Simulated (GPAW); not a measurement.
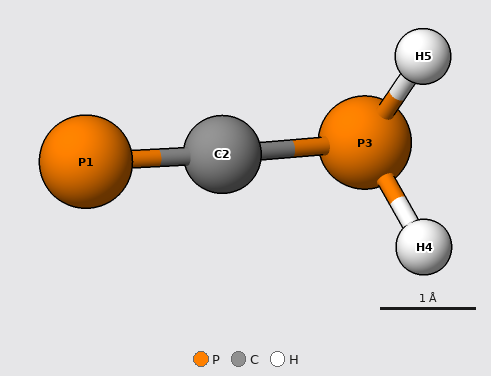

The input geometry (ball-and-stick view, seen at a tilt; atoms are numbered from 1 in the order of the input). Bond lengths as drawn: C–P 1.56 to 1.75 Å and H–P 1.40 Å.

**CH2P2: property calculation**

CH2P2, SMILES P#CP, computed with PBE/real-space grid, RKS, scalar-relativistic datasets (GPAW 26.7.0).

The geometry comes from this level: GFN2-xTB.

## The input (gs.py)
```python
import numpy as np
from ase import Atoms
from ase.units import Debye
from gpaw import GPAW

# Atomic positions
atoms = Atoms("PCPHH",
    positions=[[ -0.184270,  -1.526160,   1.855470],
               [ -0.179400,  -0.463280,   0.711510],
               [ -0.345190,   0.838030,  -0.445400],
               [ -0.313860,   0.025160,  -1.585910],
               [  1.022730,   1.126250,  -0.535670]])
atoms.center(vacuum=4.5)

# DFT calculator
calc = GPAW(mode="fd", h=0.18, xc="PBE", maxiter=150, txt="-")
atoms.calc = calc

energy = atoms.get_potential_energy()
print(f"Energy                  {energy:.5f} eV")
forces = atoms.get_forces()
print("Forces (eV/Ang)")
for symbol, f in zip(atoms.symbols, forces):
    print(f'{symbol:2} {f[0]:9.4f} {f[1]:9.4f} {f[2]:9.4f}')
dipole = atoms.get_dipole_moment() / Debye
print(f"Dipole = {np.linalg.norm(dipole):.3f} D")
homo, lumo = calc.get_homo_lumo()
print(f"HOMO: {homo:.3f} eV")
print(f"LUMO: {lumo:.3f} eV")
print(f"Gap: {lumo - homo:.3f} eV")
```

Run as:
```bash
OMP_NUM_THREADS=1 python gs.py
```

## What the program printed
```
__  _  _
 | _ |_)|_||  |
 |__||  | ||/\| - 26.7.0

units:  Angstrom and eV
cores:  1
OpenMP: False

Versions:
  Python: 3.12.14
  ASE:    3.29.0
  Numpy:  2.5.5
  Scipy:  1.18.1
  Libxc:  7.0.0

        _gpaw.cpython-312-aarch64-linux-gnu.so

Input parameters:
  mode=FD(),
  h=0.18,
  maxiter=150,
  xc=XC(name='PBE')

Diagonalizing LCAO Hamiltonian
Converting LCAO to fd mode
        .------------------------.
       /|                        |
      / |                        |
     /  |                        |
    /   |                        |
   /    |                        |
  /     |                        |
 *      |                        |
 |      |                        |
 |      |                        |
 |      |      PC                |
 |      |       P  H             |
 |      |                        |
 |      |       H                |
 |      |                        |
 |      .------------------------.
 |     /                        /
 |    /                        /
 |   /                        /
 |  /                        /
 | /                        /
 |/                        /
 *------------------------*

Atoms  # Å, Bohr magnetons
|   | symbol |        x |        y |        z |    initial magnetic moments |
|---|--------|----------|----------|----------|-----------------------------|
| 0 |      P | 4.660920 | 4.500000 | 7.941380 | ( 0.0000,  0.0000,  0.0000) |
| 1 |      C | 4.665790 | 5.562880 | 6.797420 | ( 0.0000,  0.0000,  0.0000) |
| 2 |      P | 4.500000 | 6.864190 | 5.640510 | ( 0.0000,  0.0000,  0.0000) |
| 3 |      H | 4.531330 | 6.051320 | 4.500000 | ( 0.0000,  0.0000,  0.0000) |
| 4 |      H | 5.867920 | 7.152410 | 5.550240 | ( 0.0000,  0.0000,  0.0000) |

Unit cell  # Å
| periodic |         x |         y |         z |   lengths |    angles |
|----------|-----------|-----------|-----------|-----------|-----------|
|       no | 10.367920 |  0.000000 |  0.000000 | 10.367920 | 90.000000 |
|       no |  0.000000 | 11.652410 |  0.000000 | 11.652410 | 90.000000 |
|       no |  0.000000 |  0.000000 | 12.441380 | 12.441380 | 90.000000 |

Number of symmetries: 1
Symmetry operations  # r_c * U_cc + t_c -> r_c
|   | kind |            matrix            |
|---|------|------------------------------|
| 0 |  E   |  1, 0, 0,  0, 1, 0,  0, 0, 1 |

BZ-sampling:
  Number of BZ points: 1
  Number of IBZ points: 1

  Monkhorst-Pack size: [1, 1, 1]
  Monkhorst-Pack shift: [0, 0, 0]

K-points  # in reciprocal-cell coordinates
|   |                                coordinates |     weight |
|---|--------------------------------------------|------------|
| 0 | (  0.00000000,   0.00000000,   0.00000000) | 1.00000000 |

Uniform wave function grid shape: (np.int64(55), np.int64(63), np.int64(67))
Spin-components: 1 (collinear spins)
Bands:           14
Projectors:      21
Spin-degeneracy: 2
Datatype:        float64

  Storage: CPU
  Wave functions: 26_001_360 bytes (26_001_360 per core)

Parallelization:
  kpt:    1
  domain: 1
  band:   1

Density:
  Valence electrons: 16.0
  Components: 1
  Grid points: [56 64 68]
  Charge: 0.0  # |e|

Potential:
  Grid points: [56 64 68]

species:
  P:
    name:    Phosphorus
    Z:       15.0
    valence: 5
    core:    10
    charge:  0.0  # [|e|]
    file:    P.PBE.gz
    compensation charges:
      type: gauss
      rc: 0.30  # [Å]
      lmax: 2
    cutoffs:
      filter: 1.69  # [Å]
      core: 1.81  # [Å]
    projectors
    | kind |    occ | energy [eV] | rcut [Å] |
    |------|--------|-------------|----------|
    |   3s |  2.000 |     -13.968 |    0.953 |
    |   3p |  3.000 |      -5.506 |    0.953 |
    |    s |        |      13.244 |    0.953 |
    |    p |        |      21.705 |    0.953 |
    |    d |        |       0.000 |    0.953 |

    Using partial waves for P as LCAO basis

  C:
    name:    Carbon
    Z:       6.0
    valence: 4
    core:    2
    charge:  0.0  # [|e|]
    file:    C.PBE.gz
    compensation charges:
      type: gauss
      rc: 0.20  # [Å]
      lmax: 2
    cutoffs:
      filter: 1.14  # [Å]
      core: 1.14  # [Å]
    projectors
    | kind |    occ | energy [eV] | rcut [Å] |
    |------|--------|-------------|----------|
    |   2s |  2.000 |     -13.751 |    0.635 |
    |   2p |  2.000 |      -5.284 |    0.635 |
    |    s |        |      13.461 |    0.635 |
    |    p |        |      21.927 |    0.635 |
    |    d |        |       0.000 |    0.635 |

    Using partial waves for C as LCAO basis

  H:
    name:    Hydrogen
    Z:       1.0
    valence: 1
    core:    0
    charge:  0.0  # [|e|]
    file:    H.PBE.gz
    compensation charges:
      type: gauss
      rc: 0.15  # [Å]
      lmax: 2
    cutoffs:
      filter: 0.85  # [Å]
      core: 0.53  # [Å]
    projectors
    | kind |    occ | energy [eV] | rcut [Å] |
    |------|--------|-------------|----------|
    |   1s |  1.000 |      -6.494 |    0.476 |
    |    s |        |      20.717 |    0.476 |
    |    p |        |       0.000 |    0.476 |

    Using partial waves for H as LCAO basis

Reference energy: -19658.435757  # eV

eigensolver:
  PPCG
  Converge bands: occupied
  niter=2

density mixing:
  MSR1-Mixer
  Pratt-step length: 0.05
  Maximum mixing coefficient: 0.75
  Old densities: 10
  SVD Regularization: 0.005
  Good broyden scale: 1.0
  Trust region scale: 1.0
  Backstep threshold: 4.0
  History deletion threshold: 6.0
  Fourier metric: weight=20.0, sigma=0.015

occupation numbers:
  # Zero width

FastPoissonSolver using
    Stencil: 6*3+1=19 point O(h^6) finite-difference Laplacian
    FFT axes: []
    FST axes: [np.int64(0), np.int64(1), np.int64(2)]

xc functional:
  name: PBE with 2 nearest neighbor stencil
interpolation: tri-quintic # 5. degree polynomial

Initialization done in: 1.582 s

convergence criteria:
- Maximum [total energy] change in last 3 cyles: 0.0005 eV / valence electron
- Maximum integral of absolute [dens]ity change: 0.0001 electrons / valence electron
- Maximum integral of absolute [eigenst]ate change: 4e-08 eV^2 / valence electron
maximum number of iterations: 150

SCF iterations
|iter     |     time |      energy | eigst |  dens |
|---------|----------|-------------|-------|-------|
|iter:   1| 00:00:02 |  -26.718529 | +1.13 |       |
|iter:   2| 00:00:03 |  -26.038783 | +0.01 | -0.63 |
|iter:   3| 00:00:04 |  -24.242220 | +0.29 | -0.70 |
|iter:   4| 00:00:05 |  -24.178698 | -0.36 | -1.16 |
|iter:   5| 00:00:06 |  -24.150353 | -0.94 | -1.42 |
|iter:   6| 00:00:07 |  -24.147078 | -1.73 | -1.93 |
|iter:   7| 00:00:08 |  -24.147174c| -2.64 | -2.45 |
|iter:   8| 00:00:09 |  -24.147190c| -3.53 | -2.95 |
|iter:   9| 00:00:10 |  -24.147195c| -4.32 | -3.40 |
|iter:  10| 00:00:11 |  -24.147195c| -5.02 | -4.07c|
|iter:  11| 00:00:12 |  -24.147195c| -5.68 | -4.51c|
|iter:  12| 00:00:14 |  -24.147195c| -6.32 | -5.01c|
|iter:  13| 00:00:15 |  -24.147195c| -6.94 | -5.43c|
|iter:  14| 00:00:16 |  -24.147195c| -7.59c| -5.76c|

Converged in 14 steps
SCF loop duration: 14.588 s (1.042 s/step)
Energy contributions relative to reference atoms: (reference = -19658.435757)

Energy contributions:
  Kinetic:          30.169362
  Coulomb:         -32.501596
  Zero:              0.034562
  External:          0.000000
  Xc:              -21.849524
  Entropy:           0.000000
  Spinorbit:         0.000000
  ----------------------------
  Free energy:     -24.147195
  Extrapolated:    -24.147195

dipole moment: (0.079290, 0.055848, -0.157583)  # |e|*Ang

Fermi level: -4.449
Eigenvalues  # (at kpt = [0.000, 0.000, 0.000])
| band index |      eig [eV] | occ [0-2] |
|------------|---------------|-----------|
|          0 |       -18.394 |     2.000 |
|          1 |       -16.173 |     2.000 |
|          2 |       -11.643 |     2.000 |
|          3 |       -10.156 |     2.000 |
|          4 |        -8.771 |     2.000 |
|          5 |        -7.902 |     2.000 |
|          6 |        -6.878 |     2.000 |
|          7 |        -6.183 |     2.000 |
|          8 |        -2.714 |     0.000 |
|          9 |        -2.391 |     0.000 |
|         10 |        -0.670 |     0.000 |
|         11 |        -0.338 |     0.000 |
|         12 |        -0.151 |     0.000 |
|         13 |         1.166 |     0.000 |

Gap: 3.469 eV
Transition (v -> c):
  (s=0, k=0, n=7, [0.00, 0.00, 0.00]) -> (s=0, k=0, n=8, [0.00, 0.00, 0.00])
No difference between direct/indirect transitions
vacuum-level: 0.000  # V
Energy                  -24.14720 eV

Forces  # eV/Ang
|        x |        y |        z |
|----------|----------|----------|
|  0.01459 | -0.08910 |  0.06920 |  # P    0
| -0.05983 | -0.29796 |  0.40598 |  # C    1
| -0.54191 |  0.44485 |  0.19423 |  # P    2
| -0.07122 | -0.32103 | -0.63003 |  # H    3
|  0.64908 |  0.26461 | -0.06924 |  # H    4

Force computation time: 0.056  # s
Forces (eV/Ang)
P     0.0146   -0.0891    0.0692
C    -0.0598   -0.2980    0.4060
P    -0.5419    0.4448    0.1942
H    -0.0712   -0.3210   -0.6300
H     0.6491    0.2646   -0.0692
Dipole = 0.889 D
HOMO: -6.183 eV
LUMO: -2.714 eV
Gap: 3.469 eV
```

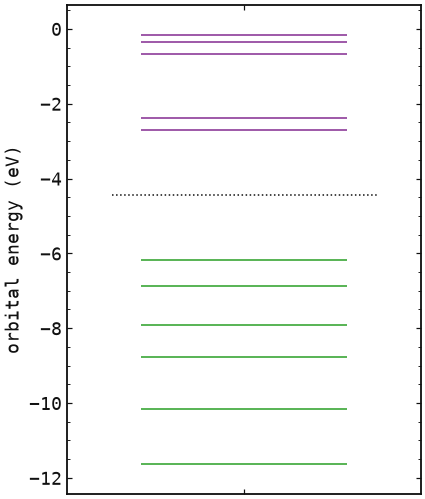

Orbital energies near the frontier; the dotted line parts filled from empty levels, and levels within 0.02 eV of each other stand side by side. Highest filled −6.18 eV, lowest empty −2.71 eV, 3.47 eV apart.

## Key numbers

| quantity | value |
| --- | --- |
| outcome | converged |
| energy relative to the program's reference atoms | −24.1472 eV |
| largest force | 0.728 eV/Å |
| HOMO | −6.18 eV |
| LUMO | −2.71 eV |
| dipole moment | 0.89 D |
| hardware | 1 thread of Arm Neoverse V2, 24 GiB of memory available, shared host |
| wall time | 17 s |
| peak memory | 0.61 GiB |
